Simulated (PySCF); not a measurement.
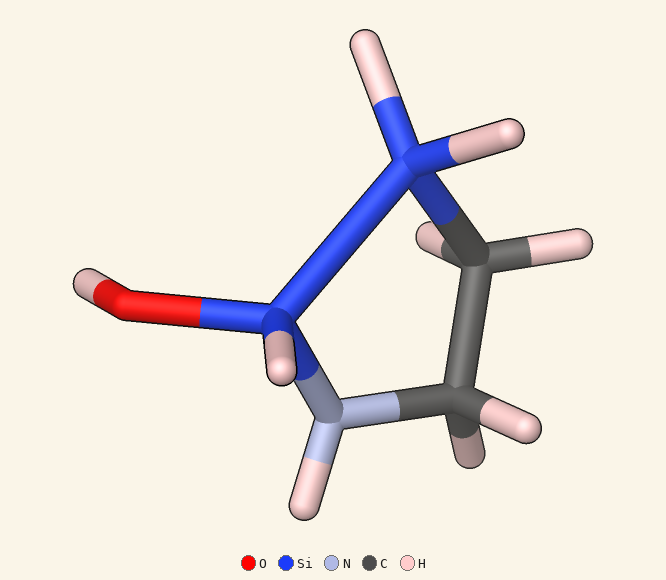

Computed geometry: GFN2-xTB optimisation. No frequency run is at hand to confirm it as a minimum. Method: CAM-B3LYP/def2-SVPD, gas phase (PySCF 2.14.0). Excitations: vertical, linear response.

Predict the main results.

The species is C2H9NOSi2 (`O[Si@H]1NCC[SiH2]1`).
- dipole moment: 1.88 D
- HOMO energy (Kohn–Sham orbital): −8.35 eV
- LUMO energy (Kohn–Sham orbital): 0.72 eV
- HOMO–LUMO gap: 9.08 eV
- mean static polarisability: 85.8 bohr³
- lowest vertical singlet excitation: 5.96 eV
- its oscillator strength: 0.015
- brightest of the 8 lowest singlets: 6.77 eV
- its oscillator strength: 0.04

The geometry is semi-empirical. Around Si such bond lengths and angles can be off by a tenth of an ångström or more and by several degrees, and values that hang on the shape move with them.

Cost: the TDDFT CAM-B3LYP/def2-SVPD run behind this (15 atoms in its input) needed 45 s (wall time) on one thread of Arm Neoverse V1, with a peak memory of 0.92 GiB. The host was shared, so the time is rough.
